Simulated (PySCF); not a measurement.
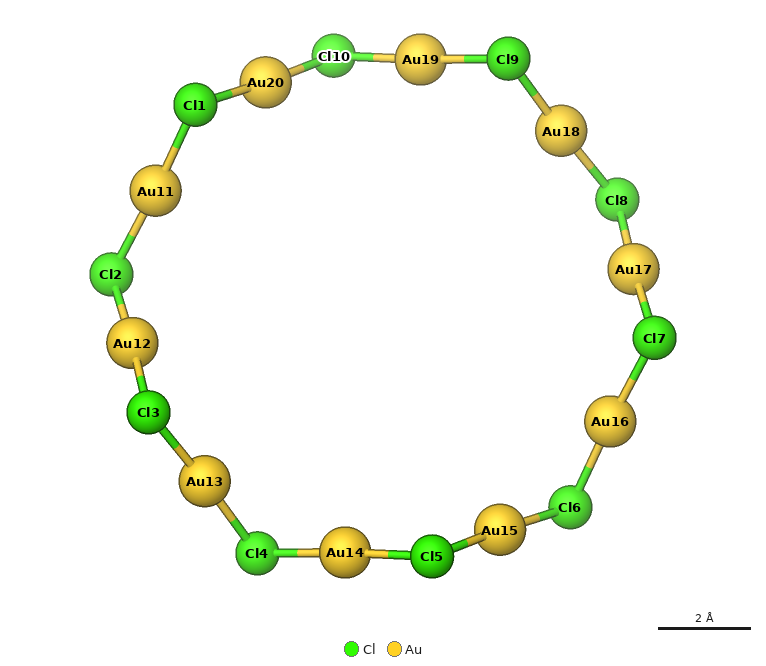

Orthographic view. Depth is shown by fading: the farther an atom, the more it takes the colour of the background. The species is neutral and a spin singlet. The computed structure is the end point of a GFN2-xTB optimisation. No frequency run is at hand to confirm it as a minimum.

Write the connection table.

Cl1: Au11, Au20
Cl2: Au11, Au12
Cl3: Au12, Au13
Cl4: Au13, Au14
Cl5: Au14, Au15
Cl6: Au15, Au16
Cl7: Au16, Au17
Cl8: Au17, Au18
Cl9: Au18, Au19
Cl10: Au19, Au20
Au11: Cl1, Cl2
Au12: Cl2, Cl3
Au13: Cl3, Cl4
Au14: Cl4, Cl5
Au15: Cl5, Cl6
Au16: Cl6, Cl7
Au17: Cl7, Cl8
Au18: Cl8, Cl9
Au19: Cl9, Cl10
Au20: Cl1, Cl10
(terminal hydrogens appear only as neighbours)

Timing: the run behind this (20 atoms in its input) needed 4.7 min (wall time) on 4 threads of Arm Neoverse N1, with a peak memory of 3.5 GiB. The host was shared with other jobs.
